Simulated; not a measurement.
This input was run:

```
crystal:
  lattice:
    - [3.4871605835, 0.0, 0.0]
    - [-1.7435802918, 3.0199696524, 0.0]
    - [0.0, 0.0, 11.3328950982]
  atoms:
    - { symbol: Cm, position: [0.0, 0.0, 0.0], spin: 6.33, spin_axis: [0.0, 0.0, 1.0] }
    - { symbol: Cm, position: [0.0, 0.0, 0.5], spin: 6.33, spin_axis: [0.0, 0.0, 1.0] }
    - { symbol: Cm, position: [0.3333333333, 0.6666666667, 0.25], spin: 6.35, spin_axis: [0.0, 0.0, 1.0] }
    - { symbol: Cm, position: [0.6666666667, 0.3333333333, 0.75], spin: 6.35, spin_axis: [0.0, 0.0, 1.0] }
basis:
  ecutwfc: 420
  ecutrho_ratio: 4
kpoints:
  mp_grid: { grid: [12, 12, 4] }
  band_path:
    path:
      - [[0.0, 0.0, 0.0], [0.5, 0.0, 0.0], [0.33333333, 0.33333333, 0.0], [0.0, 0.0, 0.0], [0.0, 0.0, 0.5], [0.5, 0.0, 0.5], [0.33333333, 0.33333333, 0.5], [0.0, 0.0, 0.5]]
      - [[0.5, 0.0, 0.5], [0.5, 0.0, 0.0]]
      - [[0.33333333, 0.33333333, 0.5], [0.33333333, 0.33333333, 0.0]]
    npoints: 10
hamiltonian:
  xc: pbe
scf:
  occupations: { method: gaussian, width: 0.05 }
  lower_state_search: "off"
  n_extra_bands: 84
output:
  forces: true
  stress: true
  eigenvalues: true
  populations: true
  hubbard: { sites: [{ species: Cm, l: f }] }
  dos: { projected: true, de: 0.02, nscf_kmesh: { grid: [18, 18, 6] } }
  bader: false
  write_density: true
  write_potential: true
  elf: true
  volumetric_format: npy
magnetization:
  noncollinear: true
  spin_orbit: true
checkpoint:
  read: start.run
  write: ck
  compress: false
  write_wavefunctions: false
  write_every: 100000
```

Launched with:
```bash
dft run input.yaml --threads 8 --pin off --max-ram 16384MiB --backend cpu --events-out ev --progress --plain --runs-dir out
```

What does the calculation give for the electronic structure? The path is Γ–M–K–Γ–A–L–H–A|L–M|H–K.

A metal: bands cross the Fermi level along this path. The last band that the electron count would fill rises to 0.30 eV above the Fermi level at Γ, leaving holes there, and the next band dips to 0.26 eV below it between Γ and M, holding electrons: an overlap of 0.56 eV. At A the nearest levels lie 1.79 eV below and 0.16 eV above the Fermi level. The density of states at the Fermi level is about 7.9 per eV and cell (mean within 0.25 eV), or 2 per atom.

The run is magnetic, with a net spin moment of 26.6 μB a cell, so time reversal doesn't pair the spinor levels. The run may have settled in a state above the lowest, so this need not be the ground state.

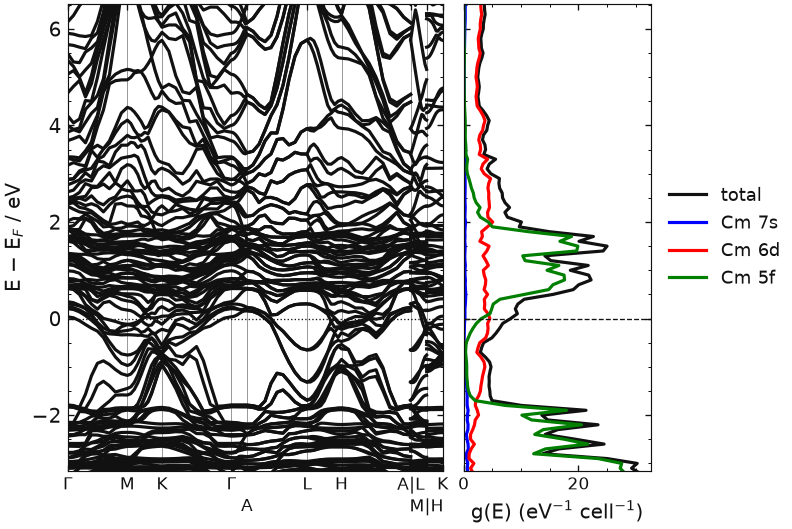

Band structure and density of states. Energies are counted from the Fermi level. The partial curves are projected on Löwdin-orthogonalised atomic shells.

Run time: a run of the calculation behind this (4 atoms in its input, 2 SCF iterations) took 2.8 min of wall time on 8 threads of Intel Xeon Platinum 8259CL (Skylake/Cascade Lake), with a peak memory of 4.6 GiB. The host was shared, so the time is rough. The program was a development build.
